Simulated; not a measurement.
**What other settings do to the phonons of Ba3PbO (model cell, started as antiperovskite)**

Which inputs matter for the phonons of Ba3PbO (model cell, started as antiperovskite), and which break the run?

Calculated with an electronic-structure code; DFT PBEsol, scalar-relativistic, plane waves, PAW; PAW set soft_1.

The structure was built from a prototype and need not be the compound's stable phase.

## Step 1: Set-up

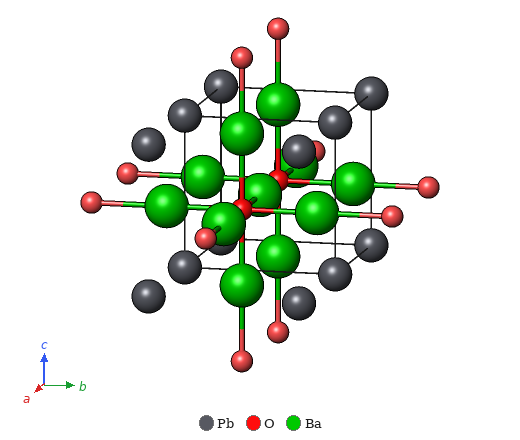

The starting structure, seen slightly off an axis (lead dark grey, oxygen red, barium green). 2×1×1 cells are drawn. Some periodic images of atoms are drawn too.

## Step 2: Modes at Γ

The cell comes from relaxations at this level that are not shown. The zone centre comes first: it holds the modes that light can see, as far as symmetry allows. No field response is asked, since the mesh shows no gap.

Contents of input.yaml:

```yaml
crystal:
  lattice:
    - [5.4139058655, 0.0, 0.0]
    - [0.0, 5.4139058655, 0.0]
    - [0.0, 0.0, 5.4139058655]
  atoms:
    - { symbol: Pb, position: [0.0, 0.0, 0.0] }
    - { symbol: O, position: [0.5, 0.5, 0.5] }
    - { symbol: Ba, position: [0.5, 0.5, 0.0] }
    - { symbol: Ba, position: [0.5, 0.0, 0.5] }
    - { symbol: Ba, position: [0.0, 0.5, 0.5] }
kpoints:
  mp_grid: { grid: [8, 8, 8] }
hamiltonian:
  xc: pbesol
  pseudopotentials: { kind: paw, paw: { folder: soft_1 }, xc_functional: pbe }
scf:
  occupations: { method: methfessel_paxton, width: 0.2 }
output:
  eigenvalues: true
phonons:
  method: dfpt
```

Command:

```bash
$ dft run input.yaml --threads 8 --pin off --max-ram 16384MiB --backend cpu --events-out ev --progress --plain --runs-dir out
```

Numbers of over 12 decimals in the logs are rounded to 6 here.

What it wrote:

```text
zone centre: on kpoints.mp_grid the ground state, and the responses unless they are solved on pairs of k-points, stand on 125 of the mesh's 512 k-points, reduced under 8 symmetry operations, with k and −k counted as one. Each operation leaves every solved displacement unchanged or reverses it
Engine: dft, aarch64-unknown-linux-gnu
Pseudopotentials: kind: paw
Pseudopotential: Pb, paw, valence charge 14, recommended cutoff 420 eV (normal), soft_1/Pb.paw
Pseudopotential: O, paw, valence charge 6, recommended cutoff 420 eV (normal), soft_1/O.paw
Pseudopotential: Ba, paw, valence charge 10, recommended cutoff 420 eV (normal), soft_1/Ba.paw
Functional definition: PBEsol
  exchange = pbesol_x
  correlation = pbesol_c
Crystal: 5 atoms, lattice volume = 158.684 Å³
Basis set: ecut = 420 eV, 3071 PW (Γ), exchange–correlation on 80×80×80 points (8 copies of the dense FFT grid, shifted against one another)
Bands: 30, of which v1, the nominal top of the filled ones, is band 25 counted from 1 (24 counted from 0)
Symmetry: 48 space group operations
k-points: 125 of 512 (irreducible under 8 space group operations)
Non-local potential: Pb, projectors of the file, l = 0: 2, l = 1: 2, l = 2: 2, l = 3: 1
Non-local potential: O, projectors of the file, l = 0: 2, l = 1: 2, l = 2: 1
Non-local potential: Ba, projectors of the file, l = 0: 3, l = 1: 2, l = 2: 2, l = 3: 2
PAW form: soft (Blöchl's): semilocal exchange-correlation on the pseudo side does not see the compensation charge
PAW frozen core: Pb, regenerated for the run's functional, and the local potential with it (the file was generated under x = pbe(κ = 0.804, μ = 0.219515), c = pbe(β = 0.066725))
PAW frozen core: O, regenerated for the run's functional, and the local potential with it (the file was generated under x = pbe(κ = 0.804, μ = 0.219515), c = pbe(β = 0.066725))
PAW frozen core: Ba, regenerated for the run's functional, and the local potential with it (the file was generated under x = pbe(κ = 0.804, μ = 0.219515), c = pbe(β = 0.066725))
PAW one-centre angular grid: Pb, 590 points (default); XC on 64 Gauss nodes
PAW one-centre angular grid: O, 110 points (default); XC on 64 Gauss nodes
PAW one-centre angular grid: Ba, 194 points (default); XC on 64 Gauss nodes
Initial density: superposition of atomic densities (chi_scale 0.1, normalization cell, long waves kept (reshape's long-wave potential 0.00 eV rms))
Initial wavefunctions: pseudopotential atomic-orbital guess
Functional: x = pbesol(κ = 0.804, μ = 0.123457), c = pbesol(β = 0.046)
SCF iter   1: F=—  HF=-29914.603406 eV  |F-HF|=—  |Δ(HF+E_count)|=         —  Δρ=9.55e-2  dr2=1.76e1  ethr=3.10e-3  ⟨swp⟩=10.7  Hψ=45242  notcnv=0
automatic band count: the SCF goes on with 35 bands, as 30 were too few: they end inside the smearing window of the response
preconditioner: auto → Kerker (q_TF=auto, 2.251 Å⁻¹)  [metal: Δε(μ)=0.014 eV  Ē_g=12.243 eV  σ=0.200 eV  W_gap=0.06  n_scr=26 (ndim 8)  ℏωp=19.6 eV  f_vac=0.000  D(μ)=2.37/eV (n_scr^D=18)]
SCF iter   2: F=—  HF=-29911.445719 eV  |F-HF|=—  |Δ(HF+E_count)|=    3.16e0  S|Δr|=    0.00e0  Δρ=2.87e-2  dr2=2.19e0  ethr=3.10e-3  ⟨swp⟩=3.0  Hψ=10302  notcnv=0  defer=423
SCF iter   3: F=—  HF=-29911.003471 eV  |F-HF|=—  |Δ(HF+E_count)|=   4.42e-1  S|Δr|=    0.00e0  Δρ=7.65e-3  dr2=1.56e-1  ethr=3.10e-3  ⟨swp⟩=2.5  Hψ=7922  notcnv=0  defer=426
SCF iter   4: F=—  HF=-29910.978457 eV  |F-HF|=—  |Δ(HF+E_count)|=   2.50e-2  S|Δr|=    0.00e0  Δρ=1.81e-3  dr2=1.16e-2  ethr=3.13e-4  ⟨swp⟩=3.1  Hψ=8615  notcnv=0  defer=396
SCF iter   5: F=—  HF=-29910.976974 eV  |F-HF|=—  |Δ(HF+E_count)|=   1.48e-3  S|Δr|=    0.00e0  Δρ=6.93e-4  dr2=2.97e-3  ethr=2.32e-5  ⟨swp⟩=2.0  Hψ=4707  notcnv=0  defer=396
SCF iter   6: F=—  HF=-29910.976370 eV  |F-HF|=—  |Δ(HF+E_count)|=   6.04e-4  S|Δr|=    0.00e0  Δρ=2.80e-4  dr2=3.54e-4  ethr=5.95e-6  ⟨swp⟩=2.3  Hψ=5406  notcnv=0  defer=396
SCF iter   7: F=—  HF=-29910.976255 eV  |F-HF|=—  |Δ(HF+E_count)|=   1.15e-4  S|Δr|=    0.00e0  Δρ=1.73e-4  dr2=1.02e-4  ethr=7.09e-7  ⟨swp⟩=2.2  Hψ=6311  notcnv=0  defer=396
SCF iter   8: F=—  HF=-29910.976236 eV  |F-HF|=—  |Δ(HF+E_count)|=   1.90e-5  S|Δr|=    0.00e0  Δρ=3.94e-5  dr2=6.99e-6  ethr=2.04e-7  ⟨swp⟩=2.0  Hψ=4336  notcnv=0  defer=396
SCF iter   9: F=—  HF=-29910.976233 eV  |F-HF|=—  |Δ(HF+E_count)|=   2.84e-6  S|Δr|=    0.00e0  Δρ=7.24e-6  dr2=9.96e-8  ethr=1.40e-8  ⟨swp⟩=2.4  Hψ=6202  notcnv=0  defer=396
SCF iter  10: F=—  HF=-29910.976234 eV  |F-HF|=—  |Δ(HF+E_count)|=   7.41e-7  S|Δr|=    0.00e0  Δρ=1.43e-6  dr2=3.98e-9  ethr=1.99e-10  ⟨swp⟩=2.4  Hψ=6270  notcnv=0  defer=396
SCF iter  11: F=—  HF=-29910.976234 eV  |F-HF|=—  |Δ(HF+E_count)|=  3.27e-10  S|Δr|=    0.00e0  Δρ=2.76e-7  dr2=1.42e-10  ethr=7.97e-12  ⟨swp⟩=2.0  Hψ=6594  notcnv=0  defer=396
SCF iter  12: F=-29910.976234 eV  HF=-29910.976234 eV  |F-HF|=1.46e-11  |Δ(HF+E_count)|=    0.00e0  S|Δr|=    0.00e0  Δρ=6.51e-8  dr2=8.39e-12  ethr=1.00e-12  ⟨swp⟩=14.0  Hψ=28754  notcnv=0
SCF 1 converged in 12 iterations: F = -29910.976234 eV  dr2 = 8.39e-12
  greatest PAW one-centre occupation: 0.976 electrons in one spin orbital (limit 2), on the Pb atom at site 0 (counted from 0), in its partial waves of l = 2
DFPT response loops at Γ: preconditioner auto → Kerker (q_TF=auto, 2.251 Å⁻¹) (partly filled bands, converged f_vac=0.000); β = 1.00, the filter's whole step (`scf.mixing.beta` (0.50) is not read by the response loops under this deck's `scf.mixing.preconditioner`; to damp them name `kerker` or `kerker_dos`, under which they read `scf.mixing.beta`, and type it under 1.00, their step now; both keys bind the ground state too); Broyden in place of MSR1
SCF converged after 12 iterations
Stability not checked: this state was not tested for a lower state beside it, because cold or Methfessel-Paxton smearing, or corrected tetrahedra, fill the levels in a way that the test cannot read (fill_not_monotonic; see scf.lower_state_search)
Free energy (F): -29910.976234 eV
Harris-Foulkes:  -29910.976234 eV  (|F-HF|=1.46e-11)
Internal energy: -29910.979893 eV  (E = F + TS)
E sigma→0 (E₀):  -29910.977148 eV
Entropy (-TS):   0.003659 eV (0.732 meV/atom)
Fermi energy:    9.694288 eV
--- Per-component energies (eV) ---
  E_band       = -159.326911
  E_kinetic    = 943.357197
  E_local      = -2420.087399  (includes V_loc(G=0)·N_el)
  E_nonlocal   = 644.473330
  E_hartree    = 868.097994
  E_xc         = -864.361633
  E_vxc        = -613.774840  (∫ρ·V_xc dr)
  E_paw        = -25735.003998  (= ΣΔE_a)
  E_vpaw       = -449.491897  (= ΣTr[D̂ρ^β])
  E_aug_tail   = 0.000730  (compensation charges beyond the density's cutoff)
  E_ewald      = -3348.007885
  E_core_change = 0.551771  (= ΣΔE_core)
  E_smearing   = 0.003659  (= −TS)
  E_closure    = -0.000000  (closes the sum)
  Σ components = -29910.976234   (vs F -29910.976234, Δ=0.00e0)
--- Band table (eV; the first three rows and the last of 125) ---
  k-point 0: bands = [... 21 lower, 6.9752, 9.5493, 9.5493, 9.8095, 9.8095, 9.8095, 10.2744, 10.2744, ... 6 higher]
  k-point 1: bands = [... 21 lower, 6.9589, 9.0813, 9.6490, 9.6490, 9.6915, 9.8514, 10.1856, 10.5093, ... 6 higher]
  k-point 2: bands = [... 21 lower, 6.9232, 8.3007, 9.3909, 9.3909, 9.9650, 10.0944, 10.5273, 11.0429, ... 6 higher]
  k-point 124: bands = [... 21 lower, 5.3059, 9.6438, 9.6438, 9.6438, 10.6956, 10.6956, 10.6956, 11.9375, ... 6 higher]
--- Phonons (Γ-DFPT): 4 representative perturbations + reference, on 125 of 512 k-points (Σ response iterations 12) ---
  k mesh reduced under 8 symmetry operations, with k and −k counted as one. Each operation leaves every solved displacement unchanged or reverses it
  ASR residual: 5.567e-5 → 0.000e0 eV/Å²; symmetrization residual: 6.934e-6 eV/Å²
  ASR residual per site (eV/Å²): 1.63e-5 5.57e-5 6.86e-6 6.86e-6 6.86e-6
  Γ frequencies (cm⁻¹): 0.00 0.00 0.00 41.37 41.37 41.37 53.48 53.48 53.48 107.16 107.16 107.16 155.17 155.17 155.17
  non-analytic LO–TO correction: not included (Born effective charges unavailable; polar crystals: no LO–TO splitting at Γ)
```

Run time: 53 s. Hardware: 8 threads of Arm Neoverse V1, shared host; peak memory 2.6 GiB.

This step gave:

```
volume per atom                                         : 31.74 Å³
gap on the k-mesh                                       : 0 eV
sum-rule residual before enforcement                    : 5.57e-5 eV/Å²
point group                                             : m-3m
highest optical mode at the zone centre (no LO-TO term) : 155.2 cm⁻¹
lowest optical zone-centre mode                         : 41.37 cm⁻¹
```

Patterns of degenerate modes are one choice out of their space. Modes at Γ, with each element's share of the kinetic energy:

| mode | frequency (cm⁻¹) | symmetry | Pb % | O % | Ba % |
| --- | --- | --- | --- | --- | --- |
| 1 | 0.0 | acoustic | 33 | 3 | 65 |
| 2 | 0.0 | acoustic | 33 | 3 | 65 |
| 3 | 0.0 | acoustic | 33 | 3 | 65 |
| 4 | 41.4 | T2u | 0 | 0 | 100 |
| 5 | 41.4 | T2u | 0 | 0 | 100 |
| 6 | 41.4 | T2u | 0 | 0 | 100 |
| 7 | 53.5 | T1u | 67 | 0 | 33 |
| 8 | 53.5 | T1u | 67 | 0 | 33 |
| 9 | 53.5 | T1u | 67 | 0 | 33 |
| 10 | 107.2 | T1u | 0 | 1 | 99 |
| 11 | 107.2 | T1u | 0 | 1 | 99 |
| 12 | 107.2 | T1u | 0 | 1 | 99 |
| 13 | 155.2 | T1u | 0 | 96 | 4 |
| 14 | 155.2 | T1u | 0 | 96 | 4 |
| 15 | 155.2 | T1u | 0 | 96 | 4 |

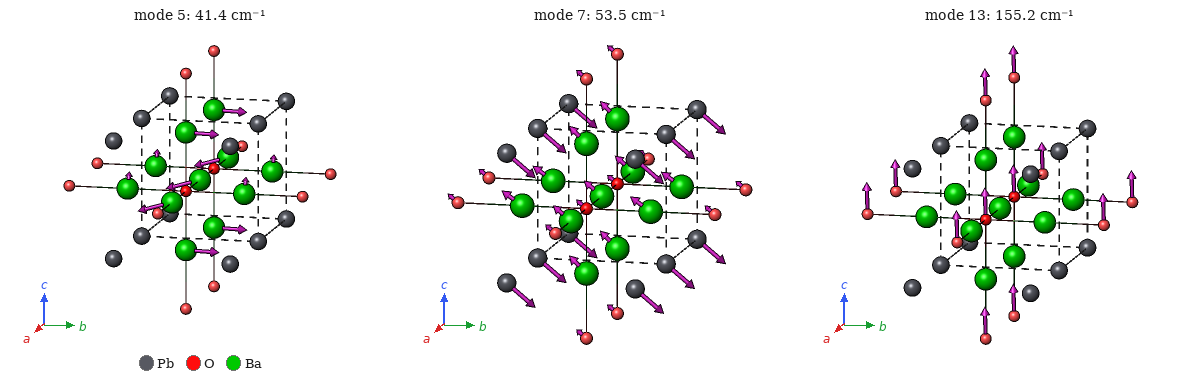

Displacement patterns of modes 5, 7 and 13 at Γ; arrows are exaggerated. 2×1×1 cells are drawn. Some periodic images of atoms are drawn too.

Before it was imposed, the acoustic sum rule was missed by 5.6e-5 eV/Å². Small misses are needed for a sound result but don't prove that mesh and cutoff are converged. The lowest optical mode is real, 41.4 cm⁻¹.

## Step 3: Phonons on a q mesh

Stability and thermal properties need the whole zone. Linear response on a 2×2×2 q mesh gives force constants as far as a supercell of that size would.

Changes to input.yaml since step 2:

```diff
@@ -22 +22,8 @@
   method: dfpt
+  qmesh: [2, 2, 2]
+  temperatures: { t_max: 1000, t_step: 50 }
+  qpath:
+    path:
+      - [[0.0, 0.0, 0.0], [0.0, 0.5, 0.0], [0.5, 0.5, 0.0], [0.0, 0.0, 0.0], [0.5, 0.5, 0.5], [0.0, 0.5, 0.0]]
+      - [[0.5, 0.5, 0.5], [0.5, 0.5, 0.0]]
+    npoints: 10
```

What it wrote:

```text
[...]
Crystal: 5 atoms, lattice volume = 158.684 Å³
Basis set: ecut = 420 eV, 3071 PW (Γ), exchange–correlation on 80×80×80 points (8 copies of the dense FFT grid, shifted against one another)
Bands: 30, of which v1, the nominal top of the filled ones, is band 25 counted from 1 (24 counted from 0)
Symmetry: 48 space group operations
k-points: 35 of 512
[...]
SCF iter   1: F=—  HF=-29914.602228 eV  |F-HF|=—  |Δ(HF+E_count)|=         —  Δρ=9.55e-2  dr2=1.76e1  ethr=3.10e-3  ⟨swp⟩=10.7  Hψ=12787  notcnv=0
[...]
SCF iter  12: F=-29910.976234 eV  HF=-29910.976234 eV  |F-HF|=7.28e-12  |Δ(HF+E_count)|=  3.64e-12  S|Δr|=    0.00e0  Δρ=6.37e-8  dr2=7.97e-12  ethr=1.00e-12  ⟨swp⟩=14.0  Hψ=8061  notcnv=0
SCF 1 converged in 12 iterations: F = -29910.976234 eV  dr2 = 7.97e-12
[...]
iter 1 solved again at ethr=2.93e-7 eV; its pass at ethr=3.10e-3 eV (dr2=1.46e-4 eV) is discarded
SCF iter   1: F=—  HF=-29910.976233 eV  |F-HF|=—  |Δ(HF+E_count)|=         —  Δρ=3.56e-7  dr2=2.92e-10  ethr=2.93e-7  ⟨swp⟩=3.8  Hψ=8627  notcnv=0
eigensolver tolerance schedule: the retry pair's looser diagonalisation over-reported the residual by 501818.17 of it (diagonalisation noise at an unbounded share of the residual, at the tolerance the schedule requests for it); recorded, not acted on — ethr = c·dr2/N_el stays at c = 1.0e-1
[...]
SCF iter   2: F=—  HF=-29910.976234 eV  |F-HF|=—  |Δ(HF+E_count)|=   3.53e-7  S|Δr|=    0.00e0  Δρ=1.66e-7  dr2=4.74e-11  ethr=1.00e-12  ⟨swp⟩=4.1  Hψ=2889  notcnv=0
[...]
SCF iter   4: F=-29910.976234 eV  HF=-29910.976234 eV  |F-HF|=7.28e-12  |Δ(HF+E_count)|=    0.00e0  S|Δr|=    0.00e0  Δρ=5.36e-8  dr2=6.34e-12  ethr=1.00e-12  ⟨swp⟩=2.5  Hψ=1953  notcnv=0
SCF 2 converged in 4 iterations: F = -29910.976234 eV  dr2 = 6.34e-12
phonons: the bands overlap, so this run is a metal and interpolates without the dipole-dipole term. If the crystal is really an insulator or semiconductor, its LO-TO splitting is missing
NSCF: frozen V_eff on 35 k-points
[...]
DFPT response loops at q = (0, 0, 0) (fractional): preconditioner auto → Kerker (q_TF=auto, 2.251 Å⁻¹) (partly filled bands, converged f_vac=0.000); β = 1.00, the filter's whole step (`scf.mixing.beta` (0.50) is not read by the response loops under this deck's `scf.mixing.preconditioner`; to damp them name `kerker` or `kerker_dos`, under which they read `scf.mixing.beta`, and type it under 1.00, their step now; both keys bind the ground state too); Broyden in place of MSR1
[...]
SCF converged after 12 iterations
[...]
Free energy (F): -29910.976234 eV
[...]
Internal energy: -29910.979893 eV  (E = F + TS)
E sigma→0 (E₀):  -29910.977148 eV
Entropy (-TS):   0.003659 eV (0.732 meV/atom)
Fermi energy:    9.694288 eV
[...]
--- Band table (eV; the first three rows and the last of 35) ---
  k-point 0: bands = [... 21 lower, 6.9752, 9.5493, 9.5493, 9.8095, 9.8095, 9.8095, 10.2744, 10.2744, ... 6 higher]
  k-point 1: bands = [... 21 lower, 6.9589, 9.0813, 9.6490, 9.6490, 9.6915, 9.8514, 10.1856, 10.5093, ... 6 higher]
  k-point 2: bands = [... 21 lower, 6.9232, 8.3007, 9.3909, 9.3909, 9.9650, 10.0944, 10.5273, 11.0429, ... 6 higher]
  k-point 34: bands = [... 21 lower, 5.3059, 9.6438, 9.6438, 9.6438, 10.6956, 10.6956, 10.6956, 11.9375, ... 6 higher]
--- Phonons (Γ-DFPT): 4 representative perturbations + reference (Σ response iterations 12) ---
  ASR residual: 5.399e-5 → 0.000e0 eV/Å²; symmetrization residual: 7.557e-6 eV/Å²
  ASR residual per site (eV/Å²): 2.02e-5 5.40e-5 7.13e-6 7.13e-6 7.13e-6
[...]
--- Phonons (arbitrary-q DFPT): 4 irreducible q on the 2×2×2 mesh ---
  q = [0.0000, 0.0000, 0.0000] (star 1, of the zone-centre solve; hermiticity 3.82e-6, symmetrization 2.48e-11): -0.00 -0.00 0.00 41.37 41.37 41.37 53.48 53.48 53.48 107.16 107.16 107.16 155.17 155.17 155.17
  q = [0.0000, 0.0000, -0.5000] (star 3, 9 solved perturbations in 975 linear systems a pass and spin channel, the states on 125 of 512 k-point pairs; hermiticity 3.02e-6, symmetrization 3.61e-12): 39.35 39.35 44.96 44.96 56.71 61.42 68.49 68.49 83.21 97.85 97.85 106.29 165.66 165.66 284.24
[...]
sum rule: each row above includes the acoustic sum rule's correction from the zone centre's row sums; it moved no ω² by more than (0.96 cm⁻¹)²
  mesh force constants: q→R imaginary residual 5.30e-18; ASR residual 5.399e-5 → 0.000e0 eV/Å²; symmetrization residual 3.109e-15 eV/Å²
  interpolated dispersion: 62 rows × 15 modes
  density of states and harmonic sums: on the 12×12×12 q-mesh, interpolated from the force constants of a 2×2×2 supercell (no non-analytic term)
  largest difference from the sums on the solved wave vectors: F 2.14e-1 eV, S 2.76e-4 and C_V 6.21e-5 eV/K
  zero-point energy: 0.090686 eV/cell   skipped modes (ω ≤ 0): 12, of them read as no rigid motion or as one in doubt: 9 (2.720e-2 modes/cell left out, lowest -14.06 cm⁻¹)   left out of the sums: 1.93e-3 of the cell's modes: C_V's classical limit lies that fraction below 3 k_B per atom; for a crystal, a wire or a layer, F and S can be off by more, and a phonons.interpolated_qmesh denser along its periods is the remedy for the sampling
```

Elapsed: 4 min, on 8 threads; peak memory 2.1 GiB; 31 min of CPU time.

This step gave:

```yaml
sum_rule_residual_before_enforcement: 5.40e-5 eV/Å²
lowest_frequency_on_the_path: -14.06 cm⁻¹
highest_frequency_on_the_path_or_at_a_solved_wavevector: 284.2 cm⁻¹
lowest_mode_on_the_q_mesh_acoustic_modes_at_gamma_apart: -14.06 cm⁻¹
```

Frequencies (cm⁻¹) solved at each irreducible wavevector; negative means imaginary. Frequencies by wavevector, by row:

```csv
q in reciprocal lattice units,star,mode 1,mode 2,mode 3,mode 4,mode 13,mode 14,mode 15
0 0 0,1,0,0,0,41.4,155.2,155.2,155.2
0 0 -0.5,3,39.4,39.4,45,45,165.7,165.7,284.2
0 -0.5 -0.5,3,17.5,54.6,55.5,55.5,173,274.1,274.1
-0.5 -0.5 -0.5,1,-14.1,-14.1,-14.1,48.7,281.8,281.8,281.8
```

Symmetry leaves 4 wavevectors to solve. The lowest mode among them, the acoustic zeros apart, lies at q = (-0.5, -0.5, -0.5) and is imaginary, 14.1i cm⁻¹, so the energy falls along it.

(Part 1 of 2 ends here.)

[Logs are printed without paths, hosts, clocks, repeated set-up lines and the standing remarks that a program may print on its own settings, such as how far it seeks lower states.]

[Hosts, paths, dates, database ids (printed as entryN), source tags and the programs' standing remarks are cut or masked in the printed files.]
